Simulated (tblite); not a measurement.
Run report: C₄H₉NO₂Si, molecular dynamics (part 1 of 2)

C₄H₉NO₂Si, computed with GFN2-xTB Langevin dynamics, gas phase (tblite 0.8.0).

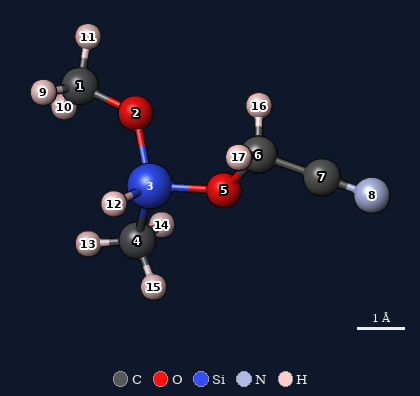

Figure 1. The structure as given in the input (ball-and-stick view, seen at a tilt; atoms are numbered from 1 in the order of the input).

Input file
```
{"job": {"kind": "md", "xc": "GFN2-xTB", "basis": "xTB", "temperature": 200, "steps": 2000, "every": 50}, "charge": 0, "multiplicity": 1}
C     -1.467393     2.064266    -0.779837
O     -0.414636     1.201997    -0.457588
Si    -0.465620    -0.180252     0.404047
C     -1.584176    -1.517732    -0.322747
O      1.021673    -0.818253     0.308364
C      2.236359    -0.193001     0.600075
C      3.321215    -1.150075     0.514366
N      4.172604    -1.908923     0.449839
H     -1.911075     2.487899     0.123845
H     -2.244894     1.537007    -1.336508
H     -1.065087     2.869640    -1.394964
H     -0.802575     0.150640     1.795518
H     -2.626875    -1.222739    -0.254513
H     -1.358599    -1.700288    -1.369797
H     -1.473616    -2.458608     0.203842
H      2.428627     0.623267    -0.109783
H      2.227068     0.227185     1.615932
```

The first line tells a small driver script what to run in tblite; the rest is the geometry in Å.

Run as:
```bash
OMP_NUM_THREADS=1 python <driver script> task.json out
```

The program's output
```
t/fs     T/K      E/eV
    0.0   172.7   -706.83840
   25.0   146.9   -706.66306
   50.0   127.2   -706.53363
   75.0   155.5   -706.54624
  100.0   178.0   -706.45272
  125.0   198.2   -706.45940
  150.0   165.3   -706.41475
  175.0   237.7   -706.52523
  200.0   207.8   -706.50545
  225.0   222.6   -706.51445
  250.0   228.2   -706.41211
  275.0   207.2   -706.43429
  300.0   234.6   -706.44047
  325.0   164.2   -706.24558
  350.0   266.9   -706.49861
  375.0   201.8   -706.36111
  400.0   216.8   -706.39131
  425.0   231.9   -706.45698
  450.0   224.7   -706.48071
  475.0   289.1   -706.52897
  500.0   222.6   -706.30279
  525.0   206.7   -706.34408
  550.0   199.4   -706.31369
  575.0   182.7   -706.17805
  600.0   214.8   -706.35688
  625.0   211.1   -706.38104
  650.0   231.1   -706.44229
  675.0   241.1   -706.38462
  700.0   181.0   -706.28880
  725.0   228.7   -706.32494
  750.0   280.4   -706.43657
  775.0   234.8   -706.47391
  800.0   201.2   -706.39375
  825.0   227.4   -706.40038
  850.0   211.1   -706.37812
  875.0   225.0   -706.48004
  900.0   344.4   -706.56479
  925.0   225.3   -706.46501
  950.0   220.8   -706.48032
  975.0   220.0   -706.49361
 1000.0   166.7   -706.47582
```

Trajectory as extended XYZ (Å, eV, eV/Å), 27 of the 41 frames kept, from step=0 to step=40
```
17
Properties=species:S:1:pos:R:3:forces:R:3 step=0 time_fs=0.0 energy=-706.83840 temperature=172.7
C    -1.4674    2.0643   -0.7798    0.0042  -0.0004   0.0015
O    -0.4146    1.2020   -0.4576    0.0032  -0.0001   0.0025
Si   -0.4656   -0.1803    0.4040   -0.0014  -0.0010   0.0019
C    -1.5842   -1.5177   -0.3227    0.0017  -0.0008  -0.0007
O     1.0217   -0.8183    0.3084   -0.0018  -0.0005   0.0078
C     2.2364   -0.1930    0.6001   -0.0016   0.0009  -0.0016
C     3.3212   -1.1501    0.5144   -0.0018   0.0003  -0.0028
N     4.1726   -1.9089    0.4498    0.0004   0.0029  -0.0054
H    -1.9111    2.4879    0.1238   -0.0002  -0.0043   0.0015
H    -2.2449    1.5370   -1.3365    0.0058   0.0002   0.0005
H    -1.0651    2.8696   -1.3950    0.0036  -0.0046  -0.0053
H    -0.8026    0.1506    1.7955   -0.0018  -0.0009   0.0015
H    -2.6269   -1.2227   -0.2545    0.0037   0.0011   0.0015
H    -1.3586   -1.7003   -1.3698    0.0039   0.0041  -0.0022
H    -1.4736   -2.4586    0.2038   -0.0042   0.0014   0.0026
H     2.4286    0.6233   -0.1098   -0.0065   0.0036  -0.0018
H     2.2271    0.2272    1.6159   -0.0072  -0.0017  -0.0015
17
Properties=species:S:1:pos:R:3:forces:R:3 step=2 time_fs=50.0 energy=-706.53363 temperature=127.2
C    -1.6155    2.0197   -0.7307   -0.9281   0.7713  -0.8744
O    -0.5003    1.2898   -0.4083    0.2753  -0.5406   0.0005
Si   -0.5624   -0.1277    0.3936   -0.2921  -0.5944  -0.5506
C    -1.6822   -1.4361   -0.4892    0.3575   1.2542   0.5042
O     0.8966   -0.8288    0.2677    0.5513   0.1641   0.4607
C     2.1467   -0.3687    0.6926    0.8092   1.3571  -0.4021
C     3.2436   -1.3257    0.5687    0.2194  -0.2990   0.5281
N     4.1933   -1.9710    0.5194   -0.8080   0.3787  -0.0770
H    -1.9726    2.6004    0.1185   -0.0062   0.0640   0.1446
H    -2.4791    1.4413   -1.1185    0.4810  -0.1671   0.3571
H    -1.3607    2.7067   -1.5464    0.1443   0.0875   0.1587
H    -0.9559    0.2089    1.7494   -0.0050  -0.1019   0.3355
H    -2.6212   -0.9993   -0.8162    0.0244   0.1014   0.0231
H    -1.1458   -1.7561   -1.3668   -0.0164  -0.5060  -0.0810
H    -1.9305   -2.2244    0.1950    0.1098  -0.4850  -0.1011
H     2.5413    0.4614   -0.0063   -0.7441  -0.6004   0.6006
H     2.1540    0.1185    1.7313   -0.1723  -0.8841  -1.0267
17
Properties=species:S:1:pos:R:3:forces:R:3 step=3 time_fs=75.0 energy=-706.54624 temperature=155.5
C    -1.6648    2.0713   -0.7308   -0.9684   1.0904  -0.1051
O    -0.5857    1.3152   -0.3334    0.2556  -0.2866   0.3710
Si   -0.6182   -0.1479    0.3914    0.9472  -0.4687   0.4635
C    -1.7146   -1.3641   -0.5409   -0.0124   0.5085  -0.0640
O     0.8910   -0.8140    0.2953   -0.0812   0.5567   0.0450
C     2.1323   -0.4054    0.7757    0.6438   0.8100   1.0603
C     3.2163   -1.3629    0.5729    0.7938  -0.6286  -0.2679
N     4.1255   -2.0694    0.4876   -1.2636   0.8893   0.0453
H    -2.0397    2.7872    0.0552    0.5794  -0.6240  -0.4553
H    -2.5234    1.4777   -1.0313   -0.1927  -0.4142   0.1732
H    -1.4274    2.6497   -1.6313    0.3901   0.0896   0.2218
H    -1.0200   -0.1019    1.8310    0.1253   0.2158  -0.4411
H    -2.5902   -0.7996   -0.8238   -0.4214   0.0101  -0.0926
H    -1.2718   -1.7062   -1.4638    0.1657  -0.2696  -0.0368
H    -2.0483   -2.1911    0.0588    0.0616  -0.2803   0.0352
H     2.4956    0.6114    0.4102   -0.5639  -0.9644  -0.1671
H     2.1536   -0.2603    1.9090   -0.4589  -0.2340  -0.7853
17
Properties=species:S:1:pos:R:3:forces:R:3 step=5 time_fs=125.0 energy=-706.45940 temperature=198.2
C    -1.5340    2.0368   -0.7814   -0.6534  -1.0870   0.3185
O    -0.5823    1.2660   -0.1047    0.2325   0.1095  -0.0166
Si   -0.6076   -0.2721    0.4332   -0.2161  -0.1513  -0.6976
C    -1.7970   -1.3662   -0.5730    0.0650  -0.2214   0.7624
O     0.8906   -0.8398    0.2206   -0.2349   0.0454   0.2788
C     1.9597   -0.3804    0.9774    1.1204  -1.8941  -0.9819
C     3.0371   -1.3363    0.6880   -1.1380   1.2456   0.3152
N     3.7862   -2.1001    0.3196    1.0594  -0.9877  -0.2746
H    -1.7034    2.9608   -0.2786    0.0056   0.7233   0.5629
H    -2.4798    1.4768   -0.7982    0.0144   0.2447  -0.1612
H    -1.2353    2.2454   -1.7911    0.3541  -0.0508  -0.5136
H    -0.8628   -0.3379    1.8614   -0.2548   0.1940   0.2379
H    -2.5829   -0.7106   -0.8804   -0.6461   0.2890  -0.1631
H    -1.4472   -1.8478   -1.4768    0.3419  -0.0780   0.1916
H    -2.2474   -2.1145    0.0986    0.2319   0.2086  -0.4926
H     2.2779    0.5718    0.6829    0.4628   1.6925  -0.8431
H     1.8366   -0.3159    2.0220   -0.7446  -0.2825   1.4769
17
Properties=species:S:1:pos:R:3:forces:R:3 step=6 time_fs=150.0 energy=-706.41475 temperature=165.3
C    -1.3547    2.0150   -0.7841   -0.9301  -0.3401  -0.3145
O    -0.5119    1.2228   -0.0216    0.0045   0.6041  -0.3257
Si   -0.6389   -0.3049    0.4604   -0.3435  -0.2467   0.2725
C    -1.8257   -1.3705   -0.5347    1.1078  -0.4911  -1.0214
O     0.8605   -0.8444    0.1544    0.1923   0.1019   1.2085
C     1.8959   -0.3891    1.0093    1.0621  -2.2664  -1.4549
C     3.0147   -1.2979    0.6754   -1.2934   0.9650   0.7841
N     3.7922   -2.0609    0.3632    0.8867  -0.6873  -0.3085
H    -1.2220    3.0369   -0.4880    0.0291   0.6158   0.2132
H    -2.4248    1.7271   -0.6239    0.6876   0.2204  -0.2102
H    -1.1135    1.9361   -1.8569   -0.0988  -0.1270   0.2866
H    -0.9808   -0.1803    1.8924    0.0919  -0.2056  -0.1608
H    -2.5517   -0.7429   -0.9894   -0.5651   0.5749  -0.3987
H    -1.2700   -1.8728   -1.3703   -0.4918   0.3400   0.7432
H    -2.3732   -2.1178   -0.0077   -0.0436  -0.4481   0.4789
H     2.2326    0.5731    0.7703    0.1983   1.7362  -0.5965
H     1.6933   -0.4080    2.0549   -0.4941  -0.3459   0.8041
17
Properties=species:S:1:pos:R:3:forces:R:3 step=8 time_fs=200.0 energy=-706.50545 temperature=207.8
C    -1.2883    2.2405   -0.7694    0.6925   1.1012  -0.0095
O    -0.5718    1.3255   -0.0306    0.6291   0.8698  -0.2492
Si   -0.7346   -0.1871    0.3823    0.2472  -2.2902  -0.1183
C    -1.7552   -1.4038   -0.7117   -0.0298  -0.5363   1.1299
O     0.7385   -0.9062    0.5158   -0.0437   0.5064  -0.2778
C     1.9800   -0.4245    0.9460   -0.3560   0.8426   1.0285
C     3.0059   -1.3701    0.6399    0.8722  -0.6682  -1.1255
N     3.7964   -2.1122    0.2616   -0.3777   0.3433   0.4568
H    -0.6612    3.1625   -0.8031   -0.3258  -0.4388  -0.2823
H    -2.2043    2.5272   -0.2689   -0.4347  -0.1880   0.0126
H    -1.4602    1.8572   -1.7676   -0.2313   0.1162  -0.1972
H    -1.2903   -0.1304    1.7018   -0.3594  -0.0269   0.6966
H    -2.7275   -0.9649   -0.8905   -0.0748   0.0738  -0.2418
H    -1.3333   -1.7766   -1.6260    0.2959   0.3900  -0.4352
H    -1.9552   -2.3429   -0.1514    0.1339   0.6878  -0.0495
H     2.2551    0.6028    0.5594   -0.3766  -0.8854   0.0223
H     2.0000   -0.3406    2.0637   -0.2611   0.1028  -0.3605
17
Properties=species:S:1:pos:R:3:forces:R:3 step=9 time_fs=225.0 energy=-706.51445 temperature=222.6
C    -1.3239    2.3503   -0.7815    0.4213   0.2460   1.3752
O    -0.4965    1.3995   -0.1128   -0.3944  -0.5674  -0.2388
Si   -0.7558   -0.1586    0.4117   -0.3897   0.8349   0.6047
C    -1.6473   -1.3546   -0.7420    0.2369   0.7594  -1.2631
O     0.6483   -0.8867    0.7249   -0.0309  -0.2301  -0.1754
C     1.9316   -0.4692    1.0084    0.4587   1.2922   0.0598
C     2.9300   -1.4119    0.4820    0.2576   0.1344   0.6860
N     3.7696   -2.1416    0.1973   -0.6771   0.4763  -0.0394
H    -0.6606    3.2067   -1.0105   -0.3350  -0.5099  -0.3132
H    -2.0928    2.7538   -0.0774    0.3515  -0.4713  -0.3936
H    -1.8149    1.9120   -1.6405    0.0973   0.0733  -0.1828
H    -1.5074   -0.0278    1.7151    0.3190  -0.0251  -0.5189
H    -2.6580   -0.9618   -0.8454    0.0328  -0.1695  -0.3264
H    -1.1619   -1.4278   -1.7502   -0.5144   0.3215   0.7384
H    -1.7285   -2.3629   -0.4233    0.0271  -0.6244   0.6154
H     2.1026    0.5669    0.5485    0.0397  -1.0868   0.3257
H     2.0520   -0.3105    2.1291    0.0996  -0.4535  -0.9535
17
Properties=species:S:1:pos:R:3:forces:R:3 step=11 time_fs=275.0 energy=-706.43429 temperature=207.2
C    -1.2215    2.3089   -0.7407   -0.2199   0.6112  -0.2213
O    -0.3252    1.3706   -0.2798    0.2467  -0.7736   0.6581
Si   -0.8148   -0.0066    0.4891    1.0457  -0.5348  -1.7197
C    -1.4410   -1.2235   -0.8587   -0.8920  -0.6171   2.2139
O     0.5153   -0.8304    0.9075    0.1292   0.0253  -0.1443
C     1.8617   -0.4958    1.1142   -0.9291  -0.4272   1.7529
C     2.7700   -1.4427    0.5346   -1.8815   2.1549   0.6959
N     3.5334   -2.0621   -0.0012    2.2054  -2.1097  -1.3922
H    -0.6548    3.1000   -1.2397   -0.0924   0.0142   0.0869
H    -1.7949    2.7174    0.0926   -0.0457   0.2298  -0.0106
H    -1.9309    1.8842   -1.4493   -0.0399  -0.1138  -0.1407
H    -1.7117    0.3120    1.5490   -0.3287   0.1079   0.6500
H    -2.5010   -1.0103   -0.9764    0.0527  -0.3455  -0.4707
H    -0.9057   -1.1660   -1.7538    0.5254   0.3696  -1.2684
H    -1.3190   -2.2751   -0.5085   -0.3156   0.7935  -0.1710
H     2.0516    0.5239    0.8288    0.2942   0.3900  -0.4143
H     2.0000   -0.5860    2.2150    0.2455   0.2253  -0.1043
17
Properties=species:S:1:pos:R:3:forces:R:3 step=12 time_fs=300.0 energy=-706.44047 temperature=234.6
C    -1.1409    2.3545   -0.7653    0.2807   0.0817  -1.5743
O    -0.2862    1.4012   -0.2181   -0.2861  -0.8717  -0.0207
Si   -0.7909   -0.0602    0.3820    0.4331   0.5371   1.5220
C    -1.5752   -1.2423   -0.8363    0.9720   0.6508  -1.4994
O     0.5019   -0.8516    0.9775   -0.1017   0.1094  -0.3335
C     1.8264   -0.4379    1.2679   -1.0626  -1.8384  -0.4953
C     2.6965   -1.3805    0.5601    0.6811   0.2178  -0.0007
N     3.3869   -2.0913   -0.0220   -0.6768   0.5008   0.4809
H    -0.5362    3.1351   -1.2617   -0.0480  -0.0927   0.5965
H    -1.7914    2.7474   -0.0204   -0.3859   0.5131   0.5948
H    -1.7803    1.9826   -1.5957    0.2437  -0.3368   0.4844
H    -1.5717    0.2500    1.6393    0.1060  -0.1109  -0.6374
H    -2.5442   -0.8278   -1.0994   -0.0344  -0.4150  -0.2146
H    -0.8826   -1.1648   -1.7475   -1.1263  -0.3085   0.8560
H    -1.6346   -2.2880   -0.5726   -0.1026   0.1627   0.1740
H     1.9310    0.5584    0.9654    0.5647   1.4587  -0.7105
H     1.9010   -0.4845    2.3360    0.5431  -0.2581   0.7779
17
Properties=species:S:1:pos:R:3:forces:R:3 step=14 time_fs=350.0 energy=-706.49861 temperature=266.9
C    -0.7441    2.5015   -0.7284   -0.3452  -1.7606   0.7459
O    -0.2151    1.3114   -0.1107   -0.6792   0.4695  -0.1801
Si   -0.8624   -0.1208    0.4145    0.3655   1.2594   0.8538
C    -1.5937   -1.2404   -0.9013   -0.6739  -0.7637   0.0952
O     0.4443   -0.7959    1.0807   -0.0557  -0.6197   0.0143
C     1.7913   -0.4728    1.3509   -1.8042   0.9410   0.8526
C     2.6221   -1.3143    0.5931    1.4448  -0.9407  -0.8935
N     3.3068   -2.0190    0.0011   -0.3150   0.2460   0.1447
H     0.0353    3.2142   -0.7685    0.7151   0.8774   0.4814
H    -1.6562    2.8472   -0.2210    0.4545  -0.0369  -0.0459
H    -0.9600    2.2702   -1.7456   -0.5233  -0.2899  -0.8793
H    -1.7273    0.1595    1.6161    0.1729  -0.1241  -0.6323
H    -2.4735   -0.7791   -1.3473    0.0064  -0.0588   0.0364
H    -0.8764   -1.3855   -1.6882    0.2876  -0.1192  -0.3893
H    -1.9023   -2.2602   -0.5597    0.3289   0.9932  -0.0747
H     1.9251    0.6036    1.1187    0.2850  -0.4110   0.1886
H     1.9045   -0.6985    2.4334    0.3359   0.3380  -0.3179
17
Properties=species:S:1:pos:R:3:forces:R:3 step=15 time_fs=375.0 energy=-706.36111 temperature=201.8
C    -0.6042    2.4664   -0.6567   -0.1509   0.0272   1.2823
O    -0.2352    1.2311   -0.1019    0.3578   1.0219  -0.1787
Si   -0.9283   -0.0695    0.5199   -0.0565  -1.0532   0.0367
C    -1.4828   -1.2003   -0.9099   -1.4309  -1.3290   0.9002
O     0.3759   -0.7980    1.2151    0.3346   0.1108   0.0102
C     1.7622   -0.4138    1.3416   -1.7033   0.6465   1.5344
C     2.6142   -1.3541    0.6853   -0.9879   1.4012   0.2262
N     3.2510   -1.9632   -0.0210    1.2260  -1.3820  -0.9290
H     0.2520    3.1426   -0.5070   -0.3327  -0.0328  -0.0344
H    -1.5067    2.8629   -0.1229    0.6728  -0.1821  -0.5614
H    -0.7841    2.3509   -1.7048   -0.2874  -0.0125  -0.6120
H    -2.0648    0.1826    1.4484    0.5992   0.0035  -0.1027
H    -2.2854   -0.7843   -1.5011   -0.1778   0.3419  -0.0376
H    -0.6777   -1.3689   -1.5660    1.0101  -0.2283  -0.7473
H    -1.8798   -2.2334   -0.6269    0.6646   1.3597  -0.0126
H     1.8629    0.6329    0.9169    0.2260  -1.0617   0.4860
H     1.9556   -0.4576    2.4732    0.0363   0.3687  -1.2603
17
Properties=species:S:1:pos:R:3:forces:R:3 step=17 time_fs=425.0 energy=-706.45698 temperature=231.9
C    -0.7375    2.4798   -0.4741   -0.1746  -0.3290  -0.5496
O    -0.1741    1.3047    0.0087    0.2278  -0.3940   0.1138
Si   -0.9025   -0.0691    0.5026    0.4428  -0.9405   0.9620
C    -1.5417   -1.1469   -0.8932    0.7548   0.5996  -1.4332
O     0.2747   -0.8537    1.3980   -0.4091   0.8694  -0.7459
C     1.5750   -0.3262    1.3623   -0.2132   0.6884  -0.4735
C     2.4583   -1.1311    0.5699    0.7606  -0.8218   0.2181
N     3.2144   -1.8301    0.0654   -0.3152   0.3035  -0.1313
H    -0.0210    3.2958   -0.5035    0.4137  -0.2691  -0.4570
H    -1.4606    2.7829    0.2244   -1.3353   0.5717   0.9315
H    -1.2556    2.2863   -1.4256    0.4299   0.3048   0.0382
H    -1.9422   -0.0071    1.5240   -0.0533   0.4052   0.0164
H    -2.2744   -0.5635   -1.4489   -0.1746  -0.1746  -0.0136
H    -0.7500   -1.3883   -1.6392   -0.3983   0.0819   0.5330
H    -1.9875   -2.0680   -0.6017   -0.2359  -0.4257   0.3452
H     1.5515    0.6765    0.8500    0.2117  -0.5475   0.7304
H     1.9509   -0.2576    2.3898    0.0682   0.0777  -0.0846
17
Properties=species:S:1:pos:R:3:forces:R:3 step=18 time_fs=450.0 energy=-706.48071 temperature=224.7
C    -0.8498    2.4421   -0.4048   -1.4132   0.5694  -1.0627
O    -0.2299    1.3589    0.1129    0.7167  -1.3697   0.6379
Si   -0.9437   -0.0705    0.5093   -0.2754   0.2966   0.6111
C    -1.6334   -1.1282   -0.9260   -0.8571  -0.8747   0.7357
O     0.2797   -0.8102    1.3213   -0.9851  -0.0131  -0.7875
C     1.5797   -0.3568    1.4367    0.4219   0.1383   0.9518
C     2.5413   -1.1085    0.6901    0.4843  -1.1627  -1.5097
N     3.2064   -1.7729    0.0240   -0.4091   0.6864   0.7239
H    -0.1401    3.1391   -0.8201    0.3980   0.1251  -0.2518
H    -1.4498    2.9829    0.3231   -0.0932   0.0281   0.3761
H    -1.5536    2.0985   -1.1859    0.1936   0.4612  -0.0495
H    -2.0505    0.3581    1.4591    0.6018  -0.4893  -0.3345
H    -2.4003   -0.5623   -1.4736    0.1224  -0.3867   0.3098
H    -0.8755   -1.3853   -1.6368    0.4764  -0.1223  -0.3504
H    -2.0760   -2.1348   -0.5720    0.5490   1.7451  -0.4648
H     1.7131    0.7037    1.2083   -0.2053   0.1088  -0.0651
H     1.8313   -0.5447    2.4804    0.2742   0.2597   0.5297
17
Properties=species:S:1:pos:R:3:forces:R:3 step=20 time_fs=500.0 energy=-706.30279 temperature=222.6
C    -1.0688    2.5455   -0.4716    0.3927   1.2974  -0.2385
O    -0.4394    1.4902    0.1694   -0.1002  -0.5262   0.3448
Si   -0.9262   -0.0012    0.6152   -0.9502  -0.8269   0.2275
C    -1.5751   -1.1729   -0.8072    0.9720   2.9086  -0.5954
O     0.2861   -0.9087    1.1846    1.0426   0.3457   0.6514
C     1.5911   -0.6338    1.6699    0.2849  -0.2077  -1.4320
C     2.5541   -1.0627    0.6391   -0.7851  -0.4093   1.2772
N     3.2880   -1.4743   -0.1238    0.5391  -0.1040  -0.7003
H    -0.3106    2.8952   -1.2190   -0.6230   0.2531   0.5480
H    -1.3580    3.4029    0.2509    0.5715  -1.3127  -0.9251
H    -1.9593    2.2723   -1.0419   -0.0389  -0.2116   0.2565
H    -1.8900    0.1603    1.7478    0.2536  -0.0182  -0.3811
H    -2.5080   -0.7216   -1.1747    0.3092  -0.3954  -0.0764
H    -0.7778   -1.0063   -1.5873   -0.9174  -0.3934   0.3489
H    -1.6968   -2.2034   -0.6754   -0.0894  -1.0289   0.5320
H     1.8428    0.4171    1.7087   -0.5222   0.7584   0.4205
H     1.8235   -1.1009    2.6373   -0.3392  -0.1291  -0.2578
```

Run time: the tblite run behind this (17 atoms in its input) took 14 s of wall time on one thread of Arm Neoverse V1, with a peak memory of 0.18 GiB. The host was shared with other jobs.
